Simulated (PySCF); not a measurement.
C6H13FN2Si

```
atom    x (Å)    y (Å)    z (Å)
   C   1.4710  -1.5092  -0.7621
   C   0.9370  -0.3391  -0.3659
   N  -0.4071  -0.1878  -0.1544
   C  -1.3192  -1.3117  -0.1015
   C  -2.5814  -0.7637   0.5661
   C  -2.5052   0.7334   0.2762
   C  -1.0090   1.0083   0.3886
  Si   2.0674   1.1678  -0.1580
   N   3.7574   0.8730  -0.1450
   F   1.8030   1.7910   1.3128
   H   2.5267  -1.5916  -0.9465
   H   0.8963  -2.4047  -0.9211
   H  -1.5295  -1.6693  -1.1184
   H  -0.8870  -2.1431   0.4674
   H  -2.5394  -0.9346   1.6424
   H  -3.4872  -1.2248   0.1773
   H  -3.0924   1.3304   0.9706
   H  -2.8466   0.9353  -0.7397
   H  -0.7240   1.1635   1.4391
   H  -0.7019   1.8898  -0.1788
   H   1.8067   2.2487  -1.0987
   H   4.1896   0.4721  -0.9588
   H   4.1701   0.4933   0.6916
```

Geometry: GFN2-xTB.

All numbers below come from PySCF, PBE0/pcSseg-1, SCF density, gas phase, non-relativistic.

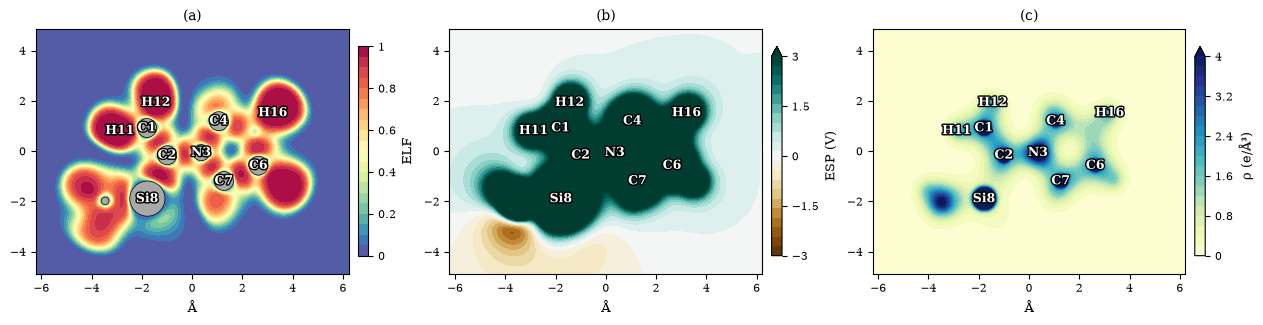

Figure 1. (a) electron localisation function; (b) electrostatic potential; (c) total electron density on the plane of atoms C2, C1 and H12. Grey discs cover the atomic cores in the ELF map.

> Read the bonding off the picture.

The plane passes through C, N, Si and H nuclei. C–C (1.35 Å): ρ at the midpoint is about 2.2 e/Å³; the ELF peaks at about 0.95 between the atoms, as expected for a covalent bond. C–N (1.37 Å): the density is about 2.2 e/Å³ at the midpoint; the ELF peaks at about 0.90 between the atoms: localised, covalent bonding. C–Si (1.90 Å): ρ at the midpoint is about 0.96 e/Å³; the ELF peaks at about 1 between the atoms, as expected for a shared electron pair. C–N (1.44 Å): ρ is about 1.9 e/Å³ halfway; the ELF peaks at about 0.95 between the atoms (a shared electron pair). The ELF also peaks beside N9, away from the bonds: lone-pair regions. In this plane, outside the dense part of the molecule, the potential is most negative (−2.2 V) near N9, which lies off the plane.

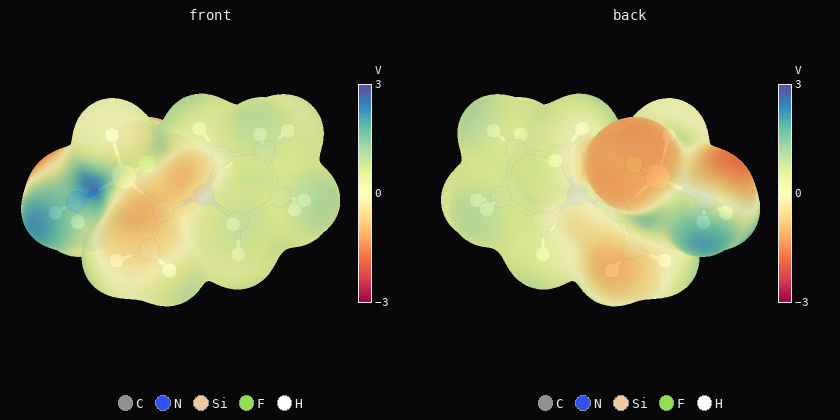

Figure 2. The electrostatic potential painted on the density surface at 0.004 e/bohr³, seen from the front and from behind; red is negative and blue positive.

> Where is the surface potential most negative and most positive?

The most negative region (about −1.7 V) lies over N9, the most positive (about +2.3 V) over Si8 and H22. N9 is a likely acceptor of a hydrogen bond.

Time and hardware: the PBE0/pcSseg-1 NMR shielding run behind this (23 atoms in its input) took 70 s of wall time on one thread of Arm Neoverse V2, with a peak memory of 1.1 GiB. The host was shared with other jobs.
